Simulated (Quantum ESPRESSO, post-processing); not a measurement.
# BP, zinc blende or diamond type, strained in the (001) plane, stepped through biaxial strain in the plane, part 5 of 5

Aim: how the results for BP, zinc blende or diamond type, strained in the (001) plane change with biaxial strain in the plane.

Quantum ESPRESSO 7.5; plane-wave DFT, PBE, GBRV ultrasoft pseudopotentials.

So far. Step 9 (Variable-cell relaxation, 3 %):  The last row is no step: it is a fresh SCF in the final cell with a new plane-wave basis, +0 meV from the row before.

## Step 10: Self-consistent run, 3 %

Contents of m7.scf.in:

```
&control
  prefix = 'm7.scf'
  outdir = './out'
  pseudo_dir = './pseudo'
  calculation = 'scf'
  tprnfor = .true.
/
&system
  ibrav = 0
  nat = 4
  ntyp = 2
  ecutwfc = 40
  ecutrho = 200
  occupations = 'fixed'
  nbnd = 12
/
&electrons
  conv_thr = 1e-09
  mixing_beta = 0.6
  electron_maxstep = 120
/
ATOMIC_SPECIES
  B   10.8100  b_pbe_v1.4.uspp.F.UPF
  P   30.9738  p_pbe_v1.5.uspp.F.UPF
CELL_PARAMETERS angstrom
  3.31130416000000 0.00000000000000 0.00000000000000
  0.00000000000000 3.31130416000000 0.00000000000000
  0.00000000000000 0.00000000000000 4.48736256000000
ATOMIC_POSITIONS crystal
  B   0.000000000000 0.000000000000 0.000000000000
  P   0.500000000000 0.000000000000 0.250000453100
  B   0.500000000000 0.500000000000 0.500000000000
  P   0.000000000000 0.500000000000 0.749999546900
K_POINTS automatic
  8 8 6 0 0 0
```

On the command line:

```bash
> OMP_NUM_THREADS=1 mpirun -n 4 pw.x -nk 4 -in m7.scf.in > m7.scf.out
```

Output:

```text
[banner, memory and clock lines left out]
Program PWSCF v.7.5 starts
[...]
Message from routine setup:
[...]
number of electrons       =        16.00
     number of Kohn-Sham states=           12
     kinetic-energy cutoff     =      40.0000  Ry
     charge density cutoff     =     200.0000  Ry
[...]
number of k points=    60
[...]
Dense  grid:    15827 G-vectors     FFT dimensions: (  30,  30,  40)
[...]
Starting wfcs are   16 randomized atomic wfcs
[...]
estimated scf accuracy    <       0.26782233 Ry
[...]
estimated scf accuracy    <       0.02554576 Ry
[...]
estimated scf accuracy    <       0.00188846 Ry
[...]
estimated scf accuracy    <       0.00022498 Ry
[...]
estimated scf accuracy    <       0.00003025 Ry
[...]
estimated scf accuracy    <       0.00000115 Ry
[...]
estimated scf accuracy    <       0.00000024 Ry
[...]
estimated scf accuracy    <          1.0E-08 Ry
[...]
highest occupied, lowest unoccupied level (ev):     8.7887    9.4950
!    total energy              =     -43.94000280 Ry
     estimated scf accuracy    <          1.0E-09 Ry
[...]
one-electron contribution =      12.54325300 Ry
     hartree contribution      =       2.62478575 Ry
     xc contribution           =     -17.84752428 Ry
     ewald contribution        =     -41.26051727 Ry
     convergence has been achieved in   9 iterations
[...]
Total force =     0.000005     Total SCF correction =     0.000004
[...]
```

Elapsed: 3.5 s, on 4 MPI ranks of Intel Xeon 6975P-C (Granite Rapids), shared host; peak memory 0.29 GiB; 13 s of CPU time.

Read from the output:

```
free energy                          : -597.8342 eV
valence top, on the run's zero       : 8.789 eV
conduction bottom, on the run's zero : 9.495 eV
gap by band count                    : 0.7064 eV
```

## Step 11: Complex band structure, 3 %

Contents of m7.cbs.in:

```
&inputcond
  outdir = './out'
  prefixl = 'm7.scf'
  band_file = 'm7.cbs'
  ikind = 0
  ewind = 4.0
  epsproj = 1e-05
  nz1 = 7
  energy0 = 3.5
  denergy = -0.1
/
3
  0.00000000 0.00000000 1.00000000
  0.50000000 0.00000000 1.00000000
  0.50000000 0.50000000 1.00000000
46
```

On the command line:

```bash
> OMP_NUM_THREADS=1 mpirun -n 4 pwcond.x -in m7.cbs.in > m7.cbs.out
```

Output:

```text
[banner, memory and clock lines left out]
Program PWCOND v.7.5 starts
[citation notice left out]

[...]
./out/m7.scf.save/

     IMPORTANT: XC functional enforced from input :
     Exchange-correlation= PBE
                           (   1   4   3   4   0   0   0)
     Any further DFT definition will be discarded
     Please, verify this is what you really want

     Reading collected, re-writing distributed wavefunctions

===== INPUT FILE containing the left lead =====

     GEOMETRY:

     lattice parameter (alat)  =       6.2575  a.u.
[...]
-0.0865593  -0.0000000   3.4000000
  -0.0865858  -0.0000000   3.4000000
  -0.3804067   0.0000000   3.4000000
[... further energies and points left out ...]
---  E-Ef =   -0.9000000  k =    0.5000000   0.5000000
---  ie =         45  ik =          3
 Nchannels of the left tip =            0
 Right moving states:
   k1(2pi/a)   k2(2pi/a)   E-Ef (eV)
 Left moving states:
   k1(2pi/a)   k2(2pi/a)   E-Ef (eV)

---  E-Ef =   -1.0000000  k =    0.5000000   0.5000000
---  ie =         46  ik =          3
 Nchannels of the left tip =            0
 Right moving states:
   k1(2pi/a)   k2(2pi/a)   E-Ef (eV)
 Left moving states:
   k1(2pi/a)   k2(2pi/a)   E-Ef (eV)

[...]
```

Run time: 32 s. Hardware: 4 MPI ranks; peak memory 0.26 GiB.

K across = (0, 0) in the cell's reciprocal vectors; values within 0.0025 1/Å of each other count once, columns are sorted by size at each energy, a dash where no further value was kept. The Im kz of the slowest decaying states by energy, zero at the highest filled level of the SCF mesh:

| energy (eV) | decay 1 (Å⁻¹) | decay 2 (Å⁻¹) | decay 3 (Å⁻¹) |
| --- | --- | --- | --- |
| -1.0000 | 0.69 | 1.79 | 1.84 |
| -0.8000 | 0.649 | 1.77 | 1.82 |
| -0.5000 | 0.582 | 1.75 | 1.80 |
| -0.3000 | 0.079 | 0.532 | 1.73 |
| 0.0000 | 0.011 | 0.157 | 0.447 |
| 0.2000 | 0.129 | 0.186 | 0.379 |
| 0.5000 | 0.199 | 0.214 | 0.243 |
| 0.7000 | 0.031 | 0.227 | 0.231 |
| 1.0000 | 0.047 | 0.238 | 0.27 |
| 1.2000 | 0.241 | 0.29 | 1.62 |
| 1.5000 | 0.24 | 0.316 | 1.59 |
| 1.7000 | 0.235 | 0.331 | 1.58 |
| 2.0000 | 0.223 | 0.35 | 1.55 |
| 2.2000 | 0.21 | 0.36 | 1.53 |
| 2.5000 | 0.184 | 0.374 | 1.51 |
| 2.7000 | 0.159 | 0.383 | 1.49 |
| 3.0000 | 0.099 | 0.104 | 0.395 |
| 3.2000 | 0.187 | 0.403 | 1.45 |
| 3.5000 | 0.251 | 0.416 | 1.43 |

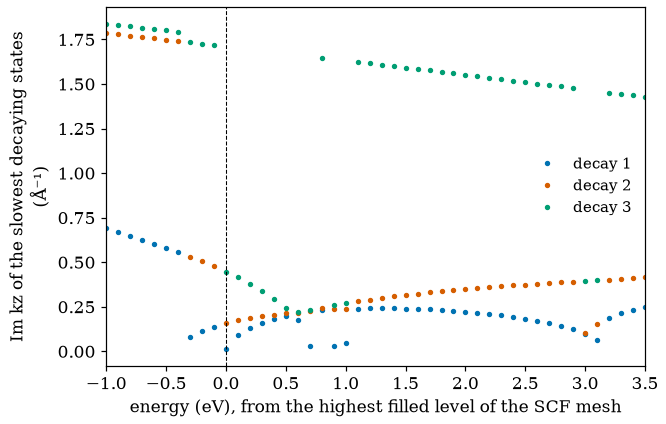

Im kz of the slowest decaying states, plotted against energy.

## Step 12: Variable-cell relaxation, 4 %

Contents of m8.relax.in:

```
&control
  prefix = 'm8.relax'
  outdir = './out'
  pseudo_dir = './pseudo'
  nstep = 40
  forc_conv_thr = 0.001
  calculation = 'vc-relax'
/
&system
  ibrav = 0
  nat = 4
  ntyp = 2
  ecutwfc = 50
  ecutrho = 250
  occupations = 'fixed'
/
&electrons
  conv_thr = 1e-10
  mixing_beta = 0.6
  electron_maxstep = 120
/
&ions
/
&cell
  cell_dofree = 'z'
  press_conv_thr = 0.3
/
ATOMIC_SPECIES
  B   10.8100  b_pbe_v1.4.uspp.F.UPF
  P   30.9738  p_pbe_v1.5.uspp.F.UPF
CELL_PARAMETERS angstrom
  3.34345274432000 0.00000000000000 0.00000000000000
  0.00000000000000 3.34345274432000 0.00000000000000
  0.00000000000000 0.00000000000000 4.54592572100000
ATOMIC_POSITIONS crystal
  B   0.000000000000 0.000000000000 0.000000000000
  P   0.500000000000 0.000000000000 0.250000559700
  B   0.500000000000 0.500000000000 0.500000000000
  P   0.000000000000 0.500000000000 0.749999440300
K_POINTS automatic
  8 8 6 0 0 0
```

On the command line:

```bash
> OMP_NUM_THREADS=1 mpirun -n 4 pw.x -nk 4 -in m8.relax.in > m8.relax.out
```

Output:

```text
[banner, memory and clock lines left out]
Program PWSCF v.7.5 starts
[...]
Message from routine setup:
[...]
number of electrons       =        16.00
     number of Kohn-Sham states=            8
     kinetic-energy cutoff     =      50.0000  Ry
     charge density cutoff     =     250.0000  Ry
[...]
number of k points=    60
[...]
Dense  grid:    22931 G-vectors     FFT dimensions: (  32,  32,  45)
[...]
Starting wfcs are   16 randomized atomic wfcs
[...]
estimated scf accuracy    <       0.22355405 Ry
[...]
estimated scf accuracy    <       0.01286093 Ry
[...]
estimated scf accuracy    <       0.00175823 Ry
[...]
estimated scf accuracy    <       0.00017691 Ry
[...]
estimated scf accuracy    <       0.00075557 Ry
[...]
estimated scf accuracy    <       0.00004343 Ry
[...]
estimated scf accuracy    <       0.00000477 Ry
[...]
estimated scf accuracy    <       0.00000986 Ry
[...]
estimated scf accuracy    <       0.00000003 Ry
[...]
estimated scf accuracy    <       0.00000006 Ry
[...]
estimated scf accuracy    <       0.00000002 Ry
[...]
estimated scf accuracy    <          6.4E-09 Ry
[...]
estimated scf accuracy    <          4.8E-09 Ry
[...]
estimated scf accuracy    <          1.3E-09 Ry
[...]
highest occupied level (ev):     8.3471
!    total energy              =     -43.93404823 Ry
     estimated scf accuracy    <          6.8E-11 Ry
[...]
one-electron contribution =      11.95823834 Ry
     hartree contribution      =       2.68914929 Ry
     xc contribution           =     -17.76414279 Ry
     ewald contribution        =     -40.81729307 Ry
     convergence has been achieved in  15 iterations
[...]
Total force =     0.000001     Total SCF correction =     0.000001
[...]
estimated scf accuracy    <       0.00002287 Ry
[...]
estimated scf accuracy    <       0.00000086 Ry
[...]
estimated scf accuracy    <       0.00000018 Ry
[...]
estimated scf accuracy    <       0.00000010 Ry
[...]
estimated scf accuracy    <          7.1E-09 Ry
[...]
estimated scf accuracy    <       0.00000001 Ry
[...]
estimated scf accuracy    <          3.9E-09 Ry
[...]
estimated scf accuracy    <          1.4E-10 Ry
[...]
estimated scf accuracy    <          1.9E-10 Ry
[...]
estimated scf accuracy    <          2.8E-10 Ry
[...]
highest occupied level (ev):     8.4995
!    total energy              =     -43.93473576 Ry
     estimated scf accuracy    <          1.9E-11 Ry
[...]
one-electron contribution =      12.11098134 Ry
     hartree contribution      =       2.67009425 Ry
     xc contribution           =     -17.78406469 Ry
     ewald contribution        =     -40.93174667 Ry
     convergence has been achieved in  11 iterations
[...]
Total force =     0.000001     Total SCF correction =     0.000000
[...]
estimated scf accuracy    <       0.00002814 Ry
[...]
estimated scf accuracy    <       0.00000106 Ry
[...]
estimated scf accuracy    <       0.00000024 Ry
[...]
estimated scf accuracy    <       0.00000012 Ry
[...]
estimated scf accuracy    <          1.2E-09 Ry
[...]
estimated scf accuracy    <          6.0E-09 Ry
[...]
estimated scf accuracy    <          4.5E-11 Ry
[...]
estimated scf accuracy    <          2.3E-11 Ry
[...]
estimated scf accuracy    <          2.4E-12 Ry
[...]
estimated scf accuracy    <          1.4E-12 Ry
[...]
highest occupied level (ev):     8.6692
!    total energy              =     -43.93500596 Ry
     estimated scf accuracy    <          8.6E-14 Ry
[...]
one-electron contribution =      12.28265081 Ry
     hartree contribution      =       2.64840482 Ry
     xc contribution           =     -17.80610111 Ry
     ewald contribution        =     -41.05996047 Ry
     convergence has been achieved in  11 iterations
[...]
Total force =     0.000001     Total SCF correction =     0.000000
[...]
estimated scf accuracy    <       0.00000002 Ry
[...]
estimated scf accuracy    <          1.0E-09 Ry
[...]
estimated scf accuracy    <          1.7E-10 Ry
[...]
estimated scf accuracy    <          4.3E-11 Ry
[...]
estimated scf accuracy    <          1.6E-10 Ry
[...]
estimated scf accuracy    <          1.5E-12 Ry
[...]
highest occupied level (ev):     8.6734
!    total energy              =     -43.93500611 Ry
     estimated scf accuracy    <          4.8E-13 Ry
[...]
one-electron contribution =      12.28693427 Ry
     hartree contribution      =       2.64786008 Ry
     xc contribution           =     -17.80664628 Ry
     ewald contribution        =     -41.06315418 Ry
     convergence has been achieved in   7 iterations
[...]
Total force =     0.000001     Total SCF correction =     0.000000
[...]
number of electrons       =        16.00
     number of Kohn-Sham states=            8
     kinetic-energy cutoff     =      50.0000  Ry
     charge density cutoff     =     250.0000  Ry
[...]
number of k points=    60
[...]
Dense  grid:    22523 G-vectors     FFT dimensions: (  32,  32,  45)
[...]
Starting wfcs are   16 randomized atomic wfcs
[...]
estimated scf accuracy    <       0.26911007 Ry
[...]
estimated scf accuracy    <       0.02221112 Ry
[...]
estimated scf accuracy    <       0.00206704 Ry
[...]
estimated scf accuracy    <       0.00052751 Ry
[...]
estimated scf accuracy    <       0.00004092 Ry
[...]
estimated scf accuracy    <       0.00000963 Ry
[...]
estimated scf accuracy    <       0.00000666 Ry
[...]
estimated scf accuracy    <       0.00000013 Ry
[...]
estimated scf accuracy    <       0.00000018 Ry
[...]
estimated scf accuracy    <       0.00000014 Ry
[...]
estimated scf accuracy    <          9.9E-10 Ry
[...]
estimated scf accuracy    <       0.00000001 Ry
[...]
estimated scf accuracy    <          8.2E-09 Ry
[...]
estimated scf accuracy    <          2.7E-11 Ry
[...]
highest occupied level (ev):     8.6734
!    total energy              =     -43.93498950 Ry
     estimated scf accuracy    <          7.8E-13 Ry
[...]
one-electron contribution =      12.28697472 Ry
     hartree contribution      =       2.64785166 Ry
     xc contribution           =     -17.80666170 Ry
     ewald contribution        =     -41.06315418 Ry
     convergence has been achieved in  15 iterations
[...]
Total force =     0.000001     Total SCF correction =     0.000000
[...]
```

The job ended after 19 s (4 MPI ranks; peak memory 0.35 GiB).

Relaxation path:

| step | energy less that of the first step (eV) | largest force (eV/Å) | volume (Å³) |
| --- | --- | --- | --- |
| 1 | 0.0000 | 0.0000 | 50.82 |
| 2 | -0.0094 | 0.0000 | 50.41 |
| 3 | -0.0130 | 0.0000 | 49.96 |
| 4 | -0.0130 | 0.0000 | 49.94 |
| 5 | -0.0128 | 0.0000 | 49.94 |

| conventional cell, symmetrised | before | after | change |
| --- | --- | --- | --- |
| a (Å) | 3.343 | 3.343 | -0.0 % |
| b (Å) | 3.343 | 3.343 | -0.0 % |
| c (Å) | 4.546 | 4.468 | -1.7 % |
| volume (Å³/atom) | 12.70 | 12.49 | -1.7 % |

Final coordinates:

```cif
data_structure
_symmetry_space_group_name_H-M 'P 1'
_symmetry_Int_Tables_number 1
_cell_length_a 3.3435
_cell_length_b 3.3435
_cell_length_c 4.4678
_cell_angle_alpha 90.000
_cell_angle_beta 90.000
_cell_angle_gamma 90.000
_cell_volume 49.94
loop_
_atom_site_label
_atom_site_type_symbol
_atom_site_fract_x
_atom_site_fract_y
_atom_site_fract_z
_atom_site_occupancy
B1 B 0.00000 0.00000 0.00000 1
P2 P 0.50000 0.00000 0.25000 1
B3 B 0.50000 0.50000 0.50000 1
P4 P 0.00000 0.50000 0.75000 1
```

 The last row is no step: it is a fresh SCF in the final cell with a new plane-wave basis, +0 meV from the row before.

This step gave:

| Quantity | Value |
| --- | --- |
| free energy | -597.7660 eV |
| valence top, on the run's zero | 8.673 eV |

## Step 13: Self-consistent run, 4 %

Contents of m8.scf.in:

```
&control
  prefix = 'm8.scf'
  outdir = './out'
  pseudo_dir = './pseudo'
  calculation = 'scf'
  tprnfor = .true.
/
&system
  ibrav = 0
  nat = 4
  ntyp = 2
  ecutwfc = 40
  ecutrho = 200
  occupations = 'fixed'
  nbnd = 12
/
&electrons
  conv_thr = 1e-09
  mixing_beta = 0.6
  electron_maxstep = 120
/
ATOMIC_SPECIES
  B   10.8100  b_pbe_v1.4.uspp.F.UPF
  P   30.9738  p_pbe_v1.5.uspp.F.UPF
CELL_PARAMETERS angstrom
  3.34345274400000 0.00000000000000 0.00000000000000
  0.00000000000000 3.34345274400000 0.00000000000000
  0.00000000000000 0.00000000000000 4.46779107400000
ATOMIC_POSITIONS crystal
  B   0.000000000000 0.000000000000 0.000000000000
  P   0.500000000000 0.000000000000 0.250000379700
  B   0.500000000000 0.500000000000 0.500000000000
  P   0.000000000000 0.500000000000 0.749999620300
K_POINTS automatic
  8 8 6 0 0 0
```

On the command line:

```bash
> OMP_NUM_THREADS=1 mpirun -n 4 pw.x -nk 4 -in m8.scf.in > m8.scf.out
```

Output:

```text
[banner, memory and clock lines left out]
Program PWSCF v.7.5 starts
[...]
Message from routine setup:
[...]
number of electrons       =        16.00
     number of Kohn-Sham states=           12
     kinetic-energy cutoff     =      40.0000  Ry
     charge density cutoff     =     200.0000  Ry
[...]
number of k points=    60
[...]
Dense  grid:    16095 G-vectors     FFT dimensions: (  30,  30,  40)
[...]
Starting wfcs are   16 randomized atomic wfcs
[...]
estimated scf accuracy    <       0.25687603 Ry
[...]
estimated scf accuracy    <       0.02562647 Ry
[...]
estimated scf accuracy    <       0.00189462 Ry
[...]
estimated scf accuracy    <       0.00023403 Ry
[...]
estimated scf accuracy    <       0.00003105 Ry
[...]
estimated scf accuracy    <       0.00000083 Ry
[...]
estimated scf accuracy    <       0.00000035 Ry
[...]
estimated scf accuracy    <       0.00000003 Ry
[...]
highest occupied, lowest unoccupied level (ev):     8.6737    9.2096
!    total energy              =     -43.93484818 Ry
     estimated scf accuracy    <          1.8E-10 Ry
[...]
one-electron contribution =      12.28745072 Ry
     hartree contribution      =       2.64773547 Ry
     xc contribution           =     -17.80688018 Ry
     ewald contribution        =     -41.06315419 Ry
     convergence has been achieved in   9 iterations
[...]
Total force =     0.000001     Total SCF correction =     0.000002
[...]
```

The job ended after 3.6 s (4 MPI ranks; peak memory 0.3 GiB).

Numbers from this step:

```
free energy                          : -597.7641 eV
valence top, on the run's zero       : 8.674 eV
conduction bottom, on the run's zero : 9.210 eV
gap by band count                    : 0.5360 eV
```

## Step 14: Complex band structure, 4 %

m8.cbs.in is the input of step 11 with these lines changed:

```diff
@@ -2,4 +2,4 @@
   outdir = './out'
-  prefixl = 'm7.scf'
-  band_file = 'm7.cbs'
+  prefixl = 'm8.scf'
+  band_file = 'm8.cbs'
   ikind = 0
```

On the command line:

```bash
> OMP_NUM_THREADS=1 mpirun -n 4 pwcond.x -in m8.cbs.in > m8.cbs.out
```

Output:

```text
[banner, memory and clock lines left out]
Program PWCOND v.7.5 starts
[citation notice left out]

[...]
./out/m8.scf.save/

     IMPORTANT: XC functional enforced from input :
     Exchange-correlation= PBE
                           (   1   4   3   4   0   0   0)
     Any further DFT definition will be discarded
     Please, verify this is what you really want

     Reading collected, re-writing distributed wavefunctions

===== INPUT FILE containing the left lead =====

     GEOMETRY:

     lattice parameter (alat)  =       6.3182  a.u.
[...]
-0.0994751   0.0000000   3.4000000
  -0.0995082  -0.0000000   3.4000000
  -0.3896842   0.0000000   3.4000000
[... further energies and points left out ...]
---  E-Ef =   -0.9000000  k =    0.5000000   0.5000000
---  ie =         45  ik =          3
 Nchannels of the left tip =            0
 Right moving states:
   k1(2pi/a)   k2(2pi/a)   E-Ef (eV)
 Left moving states:
   k1(2pi/a)   k2(2pi/a)   E-Ef (eV)

---  E-Ef =   -1.0000000  k =    0.5000000   0.5000000
---  ie =         46  ik =          3
 Nchannels of the left tip =            0
 Right moving states:
   k1(2pi/a)   k2(2pi/a)   E-Ef (eV)
 Left moving states:
   k1(2pi/a)   k2(2pi/a)   E-Ef (eV)

[...]
```

Wall time 33 s (4 MPI ranks); peak memory 0.26 GiB; 2.2 min of CPU time.

K across = (0, 0) in the cell's reciprocal vectors; values within 0.0025 1/Å of each other count once, columns are sorted by size at each energy, a dash where no further value was kept. The Im kz of the slowest decaying states by energy, zero at the highest filled level of the SCF mesh:

| energy (eV) | decay 1 (Å⁻¹) | decay 2 (Å⁻¹) | decay 3 (Å⁻¹) |
| --- | --- | --- | --- |
| -1.00 | 0.649 | 1.75 | 1.82 |
| -0.70 | 0.583 | 1.73 | 1.79 |
| -0.50 | 0.015 | 0.535 | 1.71 |
| -0.20 | 0.143 | 0.452 | 1.69 |
| 0.00 | 0.011 | 0.178 | 0.386 |
| 0.10 | 0.091 | 0.191 | 0.349 |
| 0.30 | 0.155 | 0.211 | 0.256 |
| 0.60 | 0.213 | 0.232 | 1.63 |
| 0.90 | 0.018 | 0.243 | 0.255 |
| 1.10 | 0.247 | 0.276 | 1.59 |
| 1.40 | 0.246 | 0.304 | 1.56 |
| 1.60 | 0.242 | 0.319 | 1.55 |
| 1.90 | 0.23 | 0.338 | 1.52 |
| 2.20 | 0.21 | 0.353 | 1.50 |
| 2.40 | 0.192 | 0.362 | 1.48 |
| 2.70 | 0.152 | 0.375 | 1.45 |
| 3.00 | 0.082 | 0.169 | 0.387 |
| 3.20 | 0.221 | 0.396 | 1.41 |
| 3.50 | 0.266 | 0.411 | 1.39 |

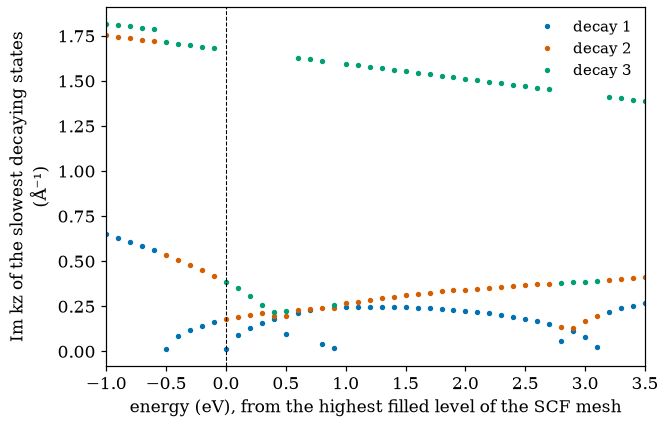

Im kz of the slowest decaying states against energy.

## Step 15: The series side by side

The series in one table, energies over the lowest:

| biaxial strain in the plane | energy (eV) | gap on the mesh (eV) | peak of the slowest decay at Γ (1/Å) | energy of that peak over the valence top (eV) |
| --- | --- | --- | --- | --- |
| -4 % | 0.1951 | 0.7638 | 0.206 | 1.3 |
| -3 % | 0.1078 | 0.8998 | 0.207 | 1.2 |
| -2 % | 0.0472 | 1.032 | 0.211 | 1.2 |
| -1 % | 0.0117 | 1.162 | 0.211 | 1.1 |
| 0 % | 0.0000 | 1.254 | 0.215 | 1.1 |
| 1 % | 0.0107 | 1.065 | 0.216 | 0.9 |
| 2 % | 0.0424 | 0.8822 | 0.216 | 0.7 |
| 3 % | 0.0938 | 0.7064 | 0.199 | 0.5 |
| 4 % | 0.1639 | 0.536 | - | - |

## Step 16: The arithmetic

Within ±2 % E = 112.0 eV × ε². With E = V M ε² for equal strain along both axes, M = 112.0/46.98 Å³ × 160.2 = 382 GPa.

## Step 17: Summary of results

```json
{"gap on the mesh, at -4 % and at 4 %": "0.76, 0.54 eV", "peak of the slowest decay at Γ, at -4 % and at 3 %": "0.21, 0.20 1/Å", "energy of that peak over the valence top, at -4 % and at 3 %": "1.30, 0.50 eV", "biaxial modulus, with c free": "382 GPa"}
```

In words: The series holds 9 members; biaxial modulus, with c free: 382 GPa (PBE, GBRV ultrasoft). From -4 % to 4 % the gap on the mesh goes from 0.76 to 0.54 eV by way of 1.25 at 0 %. Strain of either sign splits the degenerate band edges, which is one way to get a peak at zero. From -4 % to 3 % the peak of the slowest decay at Γ goes from 0.21 to 0.20 1/Å by way of 0.22 at 1 %. From -4 % to 3 % the energy of that peak over the valence top falls from 1.30 to 0.50 eV. Where the gap is under 0.7 eV too few energies fall inside it, and the peak at Γ is left blank. Atoms keep their symmetric sites, so polar or tilted distortions are left out; semilocal gaps and decay constants are too small; no spin-orbit coupling; three points across.

[Logs are printed without paths, hosts, clocks, repeated set-up lines and the standing remarks that a program may print on its own settings, such as how far it seeks lower states.]

[Hosts, paths, dates, database ids (printed as entryN), source tags and the programs' standing remarks are cut or masked in the printed files.]

[Maps of the electrostatic potential energy from the unnamed code leave out the sawtooth potential of an applied field or a dipole correction, so their vacuum need not be flat; planar profiles and work functions include it.]
